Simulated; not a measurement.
C4H9FSi: molecular dynamics (part 1 of 6)

C4H9FSi, SMILES CC=C(F)[SiH2]C, computed with RKS revPBE/STO-3G.

It belongs to a series of runs on one base structure; here: dynamics from the start. Figures and captions count atoms from 1; the log counts them from 0 in places.

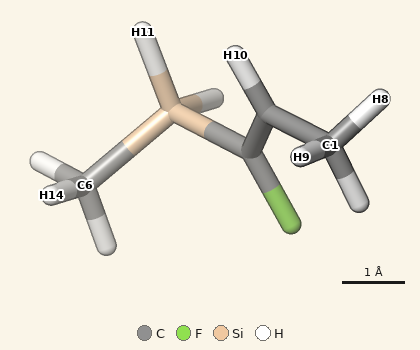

**Figure 1.** The starting structure (stick view, seen at a tilt; atoms are numbered from 1 in the order of the input). Bond lengths as drawn: C–C 1.37 to 1.53 Å, C–F 1.39 Å, C–H 1.10 to 1.11 Å, C–Si 1.89 to 1.90 Å and H–Si 1.46 Å.

### The input
```yaml
crystal:
  periodic: [false, false, false]
  atoms:
    - { symbol: C, position_ang: [0.561388, -2.782432, -0.112902] }
    - { symbol: C, position_ang: [0.76374, -1.279117, 0.110107] }
    - { symbol: C, position_ang: [0.034091, -0.300074, -0.510653] }
    - { symbol: F, position_ang: [-0.969178, -0.65592, -1.405983] }
    - { symbol: Si, position_ang: [0.305426, 1.562145, -0.219] }
    - { symbol: C, position_ang: [-1.223198, 2.365014, 0.550603] }
    - { symbol: H, position_ang: [-0.257133, -2.957882, -0.839925] }
    - { symbol: H, position_ang: [1.485689, -3.260666, -0.50563] }
    - { symbol: H, position_ang: [0.301918, -3.299997, 0.836883] }
    - { symbol: H, position_ang: [1.556451, -0.982226, 0.82079] }
    - { symbol: H, position_ang: [1.457206, 1.717871, 0.663169] }
    - { symbol: H, position_ang: [0.597488, 2.210967, -1.495277] }
    - { symbol: H, position_ang: [-2.107254, 2.252382, -0.102801] }
    - { symbol: H, position_ang: [-1.467973, 1.912762, 1.528587] }
    - { symbol: H, position_ang: [-1.06056, 3.446472, 0.711232] }
basis:
  gaussian: { orbitals: STO-3G }
hamiltonian:
  xc: revpbe
md:
  timestep: 0.25
  n_steps: 483
  ensemble: nvt_nose_hoover
  temperature: 500.0
  initial_velocities: maxwell_boltzmann
  seed: 312279
  nose_hoover: { tau: 100.0, chain_length: 5 }
```

Launched with:
```bash
dft run input.yaml --threads 1 --pin off --max-ram 2048MiB --backend cpu --events-out ev --progress --plain --runs-dir out
```

### Log
```
Engine: dft, aarch64-unknown-linux-gnu
Functional definition: revPBE
  parameter kappa = 1.245
  parameter beta = 0.06672455060314922
  exchange = pbe_x(kappa = kappa, mu = beta*pi^2/3)
  correlation = pbe_c(beta = beta)
627 factors; integrals over basis functions are off by at most 1.4e-5 eV
mean field evaluation 1: about -14702.9555 eV, gradient 2.0e1 eV
mean field evaluation 2: about -14700.4751 eV, gradient 3.4e1 eV
mean field evaluation 4: about -14704.2663 eV, gradient 1.3e0 eV
mean field evaluation 8: about -14704.0961 eV, gradient 5.2e-2 eV
mean field -14704.09612310 eV, -540.3655657297 hartree, gradient 5.0e-5 eV, S^2 0.000000; 0 other end points of the search recorded, 0 dependent functions left out
the calculation of the forces begins
reference -14704.09615868 eV, -540.3655670370 hartree; 28, 28 occupied and 15, 15 virtual orbitals, 627 factors
md step     0: t =     0.00 fs  T =   500.0 K  F+E_penalty+E_count = -14704.09612310 eV  E_kin = 0.840190 eV  conserved = -14703.25593311 eV  (23 SCF iters)
these checks for a lower state are left out or cut short: starts, cluster_reference, orbital_swaps, neighbouring_geometries, increment
627 factors; integrals over basis functions are off by at most 1.4e-5 eV
mean field evaluation 16: about -14704.2660 eV, gradient 4.5e-1 eV
mean field -14704.09214122 eV, -540.3654193983 hartree, gradient 1.2e-5 eV, S^2 0.000000; 0 other end points of the search recorded, 0 dependent functions left out
the calculation of the forces begins
reference -14704.09217678 eV, -540.3654207049 hartree; 28, 28 occupied and 15, 15 virtual orbitals, 627 factors
md step     1: t =     0.25 fs  T =   497.6 K  F+E_penalty+E_count = -14704.09214122 eV  E_kin = 0.836218 eV  conserved = -14703.25592302 eV  (22 SCF iters)
[... from here on the SCF iterations and repeated set-up lines of each step are left out, up to the last step ...]
md step     2: t =     0.50 fs  T =   490.6 K  F+E_penalty+E_count = -14704.08035497 eV  E_kin = 0.824463 eV  conserved = -14703.25589160 eV  (22 SCF iters)
md step     3: t =     0.75 fs  T =   479.3 K  F+E_penalty+E_count = -14704.06126719 eV  E_kin = 0.805426 eV  conserved = -14703.25584128 eV  (22 SCF iters)
md step     4: t =     1.00 fs  T =   464.1 K  F+E_penalty+E_count = -14704.03568250 eV  E_kin = 0.779908 eV  conserved = -14703.25577541 eV  (23 SCF iters)
md step     5: t =     1.25 fs  T =   445.7 K  F+E_penalty+E_count = -14704.00465205 eV  E_kin = 0.748955 eV  conserved = -14703.25569895 eV  (23 SCF iters)
md step     6: t =     1.50 fs  T =   424.8 K  F+E_penalty+E_count = -14703.96940033 eV  E_kin = 0.713789 eV  conserved = -14703.25561632 eV  (23 SCF iters)
md step     7: t =     1.75 fs  T =   402.1 K  F+E_penalty+E_count = -14703.93124650 eV  E_kin = 0.675721 eV  conserved = -14703.25553333 eV  (22 SCF iters)
md step     8: t =     2.00 fs  T =   378.5 K  F+E_penalty+E_count = -14703.89151844 eV  E_kin = 0.636077 eV  conserved = -14703.25545481 eV  (23 SCF iters)
md step     9: t =     2.25 fs  T =   354.7 K  F+E_penalty+E_count = -14703.85147363 eV  E_kin = 0.596108 eV  conserved = -14703.25538511 eV  (22 SCF iters)
md step    10: t =     2.50 fs  T =   331.4 K  F+E_penalty+E_count = -14703.81222936 eV  E_kin = 0.556929 eV  conserved = -14703.25532766 eV  (23 SCF iters)
md step    11: t =     2.75 fs  T =   309.1 K  F+E_penalty+E_count = -14703.77470887 eV  E_kin = 0.519462 eV  conserved = -14703.25528446 eV  (22 SCF iters)
md step    12: t =     3.00 fs  T =   288.3 K  F+E_penalty+E_count = -14703.73960807 eV  E_kin = 0.484400 eV  conserved = -14703.25525662 eV  (23 SCF iters)
md step    13: t =     3.25 fs  T =   269.1 K  F+E_penalty+E_count = -14703.70738163 eV  E_kin = 0.452201 eV  conserved = -14703.25524307 eV  (23 SCF iters)
md step    14: t =     3.50 fs  T =   251.8 K  F+E_penalty+E_count = -14703.67825252 eV  E_kin = 0.423087 eV  conserved = -14703.25524235 eV  (22 SCF iters)
md step    15: t =     3.75 fs  T =   236.3 K  F+E_penalty+E_count = -14703.65223699 eV  E_kin = 0.397079 eV  conserved = -14703.25525203 eV  (22 SCF iters)
md step    16: t =     4.00 fs  T =   222.6 K  F+E_penalty+E_count = -14703.62918409 eV  E_kin = 0.374027 eV  conserved = -14703.25526906 eV  (22 SCF iters)
md step    17: t =     4.25 fs  T =   210.5 K  F+E_penalty+E_count = -14703.60882461 eV  E_kin = 0.353666 eV  conserved = -14703.25529029 eV  (22 SCF iters)
md step    18: t =     4.50 fs  T =   199.8 K  F+E_penalty+E_count = -14703.59082335 eV  E_kin = 0.335664 eV  conserved = -14703.25531214 eV  (22 SCF iters)
md step    19: t =     4.75 fs  T =   190.2 K  F+E_penalty+E_count = -14703.57483304 eV  E_kin = 0.319676 eV  conserved = -14703.25533166 eV  (22 SCF iters)
md step    20: t =     5.00 fs  T =   181.7 K  F+E_penalty+E_count = -14703.56054335 eV  E_kin = 0.305396 eV  conserved = -14703.25534626 eV  (25 SCF iters)
md step    21: t =     5.25 fs  T =   174.1 K  F+E_penalty+E_count = -14703.54772377 eV  E_kin = 0.292594 eV  conserved = -14703.25535379 eV  (22 SCF iters)
md step    22: t =     5.50 fs  T =   167.3 K  F+E_penalty+E_count = -14703.53625733 eV  E_kin = 0.281155 eV  conserved = -14703.25535286 eV  (22 SCF iters)
md step    23: t =     5.75 fs  T =   161.3 K  F+E_penalty+E_count = -14703.52616244 eV  E_kin = 0.271098 eV  conserved = -14703.25534297 eV  (22 SCF iters)
md step    24: t =     6.00 fs  T =   156.3 K  F+E_penalty+E_count = -14703.51760058 eV  E_kin = 0.262583 eV  conserved = -14703.25532470 eV  (22 SCF iters)
md step    25: t =     6.25 fs  T =   152.3 K  F+E_penalty+E_count = -14703.51086705 eV  E_kin = 0.255906 eV  conserved = -14703.25529920 eV  (22 SCF iters)
md step    26: t =     6.50 fs  T =   149.6 K  F+E_penalty+E_count = -14703.50636638 eV  E_kin = 0.251467 eV  conserved = -14703.25526974 eV  (22 SCF iters)
md step    27: t =     6.75 fs  T =   148.6 K  F+E_penalty+E_count = -14703.50456703 eV  E_kin = 0.249732 eV  conserved = -14703.25523970 eV  (21 SCF iters)
md step    28: t =     7.00 fs  T =   149.5 K  F+E_penalty+E_count = -14703.50594438 eV  E_kin = 0.251171 eV  conserved = -14703.25521347 eV  (21 SCF iters)
md step    29: t =     7.25 fs  T =   152.5 K  F+E_penalty+E_count = -14703.51091191 eV  E_kin = 0.256196 eV  conserved = -14703.25519500 eV  (22 SCF iters)
md step    30: t =     7.50 fs  T =   157.8 K  F+E_penalty+E_count = -14703.51975334 eV  E_kin = 0.265086 eV  conserved = -14703.25518906 eV  (22 SCF iters)
md step    31: t =     7.75 fs  T =   165.4 K  F+E_penalty+E_count = -14703.53255797 eV  E_kin = 0.277928 eV  conserved = -14703.25519802 eV  (22 SCF iters)
md step    32: t =     8.00 fs  T =   175.3 K  F+E_penalty+E_count = -14703.54917787 eV  E_kin = 0.294573 eV  conserved = -14703.25522329 eV  (22 SCF iters)
md step    33: t =     8.25 fs  T =   187.2 K  F+E_penalty+E_count = -14703.56920758 eV  E_kin = 0.314619 eV  conserved = -14703.25526417 eV  (22 SCF iters)
md step    34: t =     8.50 fs  T =   200.8 K  F+E_penalty+E_count = -14703.59199464 eV  E_kin = 0.337416 eV  conserved = -14703.25531778 eV  (22 SCF iters)
md step    35: t =     8.75 fs  T =   215.5 K  F+E_penalty+E_count = -14703.61668093 eV  E_kin = 0.362110 eV  conserved = -14703.25538066 eV  (22 SCF iters)
md step    36: t =     9.00 fs  T =   230.7 K  F+E_penalty+E_count = -14703.64226596 eV  E_kin = 0.387707 eV  conserved = -14703.25544731 eV  (22 SCF iters)
md step    37: t =     9.25 fs  T =   245.9 K  F+E_penalty+E_count = -14703.66768956 eV  E_kin = 0.413152 eV  conserved = -14703.25551218 eV  (22 SCF iters)
md step    38: t =     9.50 fs  T =   260.3 K  F+E_penalty+E_count = -14703.69191870 eV  E_kin = 0.437418 eV  conserved = -14703.25557002 eV  (21 SCF iters)
md step    39: t =     9.75 fs  T =   273.5 K  F+E_penalty+E_count = -14703.71402961 eV  E_kin = 0.459585 eV  conserved = -14703.25561670 eV  (22 SCF iters)
md step    40: t =    10.00 fs  T =   285.0 K  F+E_penalty+E_count = -14703.73327503 eV  E_kin = 0.478908 eV  conserved = -14703.25564928 eV  (22 SCF iters)
md step    41: t =    10.25 fs  T =   294.5 K  F+E_penalty+E_count = -14703.74913075 eV  E_kin = 0.494863 eV  conserved = -14703.25566637 eV  (22 SCF iters)
md step    42: t =    10.50 fs  T =   301.8 K  F+E_penalty+E_count = -14703.76131767 eV  E_kin = 0.507171 eV  conserved = -14703.25566824 eV  (22 SCF iters)
md step    43: t =    10.75 fs  T =   306.9 K  F+E_penalty+E_count = -14703.76979926 eV  E_kin = 0.515792 eV  conserved = -14703.25565688 eV  (25 SCF iters)
md step    44: t =    11.00 fs  T =   310.0 K  F+E_penalty+E_count = -14703.77475479 eV  E_kin = 0.520902 eV  conserved = -14703.25563429 eV  (22 SCF iters)
md step    45: t =    11.25 fs  T =   311.2 K  F+E_penalty+E_count = -14703.77653866 eV  E_kin = 0.522851 eV  conserved = -14703.25560436 eV  (21 SCF iters)
md step    46: t =    11.50 fs  T =   310.7 K  F+E_penalty+E_count = -14703.77562437 eV  E_kin = 0.522109 eV  conserved = -14703.25557081 eV  (22 SCF iters)
md step    47: t =    11.75 fs  T =   309.0 K  F+E_penalty+E_count = -14703.77254626 eV  E_kin = 0.519205 eV  conserved = -14703.25553728 eV  (22 SCF iters)
md step    48: t =    12.00 fs  T =   306.3 K  F+E_penalty+E_count = -14703.76784311 eV  E_kin = 0.514674 eV  conserved = -14703.25550646 eV  (21 SCF iters)
md step    49: t =    12.25 fs  T =   302.9 K  F+E_penalty+E_count = -14703.76201220 eV  E_kin = 0.509012 eV  conserved = -14703.25548073 eV  (22 SCF iters)
md step    50: t =    12.50 fs  T =   299.1 K  F+E_penalty+E_count = -14703.75547527 eV  E_kin = 0.502638 eV  conserved = -14703.25546111 eV  (22 SCF iters)
md step    51: t =    12.75 fs  T =   295.1 K  F+E_penalty+E_count = -14703.74856163 eV  E_kin = 0.495883 eV  conserved = -14703.25544728 eV  (22 SCF iters)
md step    52: t =    13.00 fs  T =   291.0 K  F+E_penalty+E_count = -14703.74150773 eV  E_kin = 0.488982 eV  conserved = -14703.25543854 eV  (22 SCF iters)
md step    53: t =    13.25 fs  T =   286.9 K  F+E_penalty+E_count = -14703.73446876 eV  E_kin = 0.482094 eV  conserved = -14703.25543355 eV  (22 SCF iters)
md step    54: t =    13.50 fs  T =   282.9 K  F+E_penalty+E_count = -14703.72754002 eV  E_kin = 0.475314 eV  conserved = -14703.25543061 eV  (22 SCF iters)
md step    55: t =    13.75 fs  T =   278.9 K  F+E_penalty+E_count = -14703.72078235 eV  E_kin = 0.468706 eV  conserved = -14703.25542796 eV  (22 SCF iters)
md step    56: t =    14.00 fs  T =   275.1 K  F+E_penalty+E_count = -14703.71424774 eV  E_kin = 0.462322 eV  conserved = -14703.25542440 eV  (22 SCF iters)
md step    57: t =    14.25 fs  T =   271.5 K  F+E_penalty+E_count = -14703.70800016 eV  E_kin = 0.456227 eV  conserved = -14703.25541934 eV  (21 SCF iters)
md step    58: t =    14.50 fs  T =   268.1 K  F+E_penalty+E_count = -14703.70212946 eV  E_kin = 0.450513 eV  conserved = -14703.25541186 eV  (22 SCF iters)
md step    59: t =    14.75 fs  T =   265.0 K  F+E_penalty+E_count = -14703.69676055 eV  E_kin = 0.445303 eV  conserved = -14703.25540203 eV  (21 SCF iters)
md step    60: t =    15.00 fs  T =   262.3 K  F+E_penalty+E_count = -14703.69205467 eV  E_kin = 0.440760 eV  conserved = -14703.25539024 eV  (22 SCF iters)
md step    61: t =    15.25 fs  T =   260.1 K  F+E_penalty+E_count = -14703.68820626 eV  E_kin = 0.437076 eV  conserved = -14703.25537724 eV  (22 SCF iters)
md step    62: t =    15.50 fs  T =   258.6 K  F+E_penalty+E_count = -14703.68543515 eV  E_kin = 0.434473 eV  conserved = -14703.25536287 eV  (22 SCF iters)
md step    63: t =    15.75 fs  T =   257.8 K  F+E_penalty+E_count = -14703.68397975 eV  E_kin = 0.433187 eV  conserved = -14703.25534819 eV  (22 SCF iters)
md step    64: t =    16.00 fs  T =   258.0 K  F+E_penalty+E_count = -14703.68408404 eV  E_kin = 0.433464 eV  conserved = -14703.25533385 eV  (22 SCF iters)
md step    65: t =    16.25 fs  T =   259.2 K  F+E_penalty+E_count = -14703.68598422 eV  E_kin = 0.435538 eV  conserved = -14703.25532103 eV  (22 SCF iters)
md step    66: t =    16.50 fs  T =   261.6 K  F+E_penalty+E_count = -14703.68988996 eV  E_kin = 0.439619 eV  conserved = -14703.25531095 eV  (24 SCF iters)
md step    67: t =    16.75 fs  T =   265.3 K  F+E_penalty+E_count = -14703.69596140 eV  E_kin = 0.445865 eV  conserved = -14703.25530544 eV  (22 SCF iters)
md step    68: t =    17.00 fs  T =   270.4 K  F+E_penalty+E_count = -14703.70428057 eV  E_kin = 0.454358 eV  conserved = -14703.25530683 eV  (22 SCF iters)
md step    69: t =    17.25 fs  T =   276.8 K  F+E_penalty+E_count = -14703.71481832 eV  E_kin = 0.465067 eV  conserved = -14703.25531690 eV  (22 SCF iters)
md step    70: t =    17.50 fs  T =   284.4 K  F+E_penalty+E_count = -14703.72740306 eV  E_kin = 0.477820 eV  conserved = -14703.25533739 eV  (21 SCF iters)
md step    71: t =    17.75 fs  T =   293.0 K  F+E_penalty+E_count = -14703.74169433 eV  E_kin = 0.492276 eV  conserved = -14703.25536938 eV  (22 SCF iters)
md step    72: t =    18.00 fs  T =   302.3 K  F+E_penalty+E_count = -14703.75716834 eV  E_kin = 0.507913 eV  conserved = -14703.25541244 eV  (21 SCF iters)
md step    73: t =    18.25 fs  T =   311.9 K  F+E_penalty+E_count = -14703.77312303 eV  E_kin = 0.524030 eV  conserved = -14703.25546497 eV  (22 SCF iters)
md step    74: t =    18.50 fs  T =   321.2 K  F+E_penalty+E_count = -14703.78870483 eV  E_kin = 0.539777 eV  conserved = -14703.25552395 eV  (21 SCF iters)
md step    75: t =    18.75 fs  T =   329.8 K  F+E_penalty+E_count = -14703.80295829 eV  E_kin = 0.554202 eV  conserved = -14703.25558503 eV  (21 SCF iters)
md step    76: t =    19.00 fs  T =   337.0 K  F+E_penalty+E_count = -14703.81489545 eV  E_kin = 0.566322 eV  conserved = -14703.25564305 eV  (21 SCF iters)
md step    77: t =    19.25 fs  T =   342.3 K  F+E_penalty+E_count = -14703.82357766 eV  E_kin = 0.575203 eV  conserved = -14703.25569267 eV  (21 SCF iters)
md step    78: t =    19.50 fs  T =   345.2 K  F+E_penalty+E_count = -14703.82820028 eV  E_kin = 0.580043 eV  conserved = -14703.25572898 eV  (21 SCF iters)
md step    79: t =    19.75 fs  T =   345.3 K  F+E_penalty+E_count = -14703.82817048 eV  E_kin = 0.580251 eV  conserved = -14703.25574819 eV  (21 SCF iters)
md step    80: t =    20.00 fs  T =   342.5 K  F+E_penalty+E_count = -14703.82316817 eV  E_kin = 0.575507 eV  conserved = -14703.25574786 eV  (22 SCF iters)
md step    81: t =    20.25 fs  T =   336.7 K  F+E_penalty+E_count = -14703.81318381 eV  E_kin = 0.565800 eV  conserved = -14703.25572749 eV  (21 SCF iters)
md step    82: t =    20.50 fs  T =   328.2 K  F+E_penalty+E_count = -14703.79852760 eV  E_kin = 0.551438 eV  conserved = -14703.25568826 eV  (22 SCF iters)
md step    83: t =    20.75 fs  T =   317.2 K  F+E_penalty+E_count = -14703.77981023 eV  E_kin = 0.533025 eV  conserved = -14703.25563318 eV  (22 SCF iters)
md step    84: t =    21.00 fs  T =   304.3 K  F+E_penalty+E_count = -14703.75789618 eV  E_kin = 0.511420 eV  conserved = -14703.25556664 eV  (22 SCF iters)
md step    85: t =    21.25 fs  T =   290.2 K  F+E_penalty+E_count = -14703.73383453 eV  E_kin = 0.487666 eV  conserved = -14703.25549338 eV  (21 SCF iters)
md step    86: t =    21.50 fs  T =   275.5 K  F+E_penalty+E_count = -14703.70877731 eV  E_kin = 0.462908 eV  conserved = -14703.25541995 eV  (22 SCF iters)
md step    87: t =    21.75 fs  T =   260.8 K  F+E_penalty+E_count = -14703.68388695 eV  E_kin = 0.438303 eV  conserved = -14703.25535151 eV  (22 SCF iters)
md step    88: t =    22.00 fs  T =   246.9 K  F+E_penalty+E_count = -14703.66025053 eV  E_kin = 0.414934 eV  conserved = -14703.25529245 eV  (22 SCF iters)
md step    89: t =    22.25 fs  T =   234.3 K  F+E_penalty+E_count = -14703.63880512 eV  E_kin = 0.393734 eV  conserved = -14703.25524673 eV  (25 SCF iters)
md step    90: t =    22.50 fs  T =   223.4 K  F+E_penalty+E_count = -14703.62027970 eV  E_kin = 0.375431 eV  conserved = -14703.25521629 eV  (22 SCF iters)
md step    91: t =    22.75 fs  T =   214.5 K  F+E_penalty+E_count = -14703.60516212 eV  E_kin = 0.360515 eV  conserved = -14703.25520195 eV  (22 SCF iters)
md step    92: t =    23.00 fs  T =   207.8 K  F+E_penalty+E_count = -14703.59368798 eV  E_kin = 0.349223 eV  conserved = -14703.25520236 eV  (22 SCF iters)
md step    93: t =    23.25 fs  T =   203.3 K  F+E_penalty+E_count = -14703.58585430 eV  E_kin = 0.341557 eV  conserved = -14703.25521584 eV  (21 SCF iters)
md step    94: t =    23.50 fs  T =   200.7 K  F+E_penalty+E_count = -14703.58144826 eV  E_kin = 0.337307 eV  conserved = -14703.25523980 eV  (21 SCF iters)
md step    95: t =    23.75 fs  T =   200.0 K  F+E_penalty+E_count = -14703.58008961 eV  E_kin = 0.336098 eV  conserved = -14703.25527146 eV  (21 SCF iters)
md step    96: t =    24.00 fs  T =   200.8 K  F+E_penalty+E_count = -14703.58127788 eV  E_kin = 0.337434 eV  conserved = -14703.25530706 eV  (21 SCF iters)
md step    97: t =    24.25 fs  T =   202.8 K  F+E_penalty+E_count = -14703.58444431 eV  E_kin = 0.340752 eV  conserved = -14703.25534423 eV  (21 SCF iters)
md step    98: t =    24.50 fs  T =   205.6 K  F+E_penalty+E_count = -14703.58899756 eV  E_kin = 0.345462 eV  conserved = -14703.25537986 eV  (20 SCF iters)
md step    99: t =    24.75 fs  T =   208.9 K  F+E_penalty+E_count = -14703.59436909 eV  E_kin = 0.351000 eV  conserved = -14703.25541176 eV  (22 SCF iters)
md step   100: t =    25.00 fs  T =   212.4 K  F+E_penalty+E_count = -14703.60005138 eV  E_kin = 0.356860 eV  conserved = -14703.25543806 eV  (22 SCF iters)
md step   101: t =    25.25 fs  T =   215.8 K  F+E_penalty+E_count = -14703.60563107 eV  E_kin = 0.362631 eV  conserved = -14703.25545677 eV  (21 SCF iters)
md step   102: t =    25.50 fs  T =   219.0 K  F+E_penalty+E_count = -14703.61081742 eV  E_kin = 0.368024 eV  conserved = -14703.25546669 eV  (21 SCF iters)
```

The revPBE/STO-3G dynamics run behind this (15 atoms in its input) took 20 min (wall time) on one thread of Arm Neoverse V2, with a peak memory of 0.097 GiB. The host was shared with other jobs. The program was a development build.
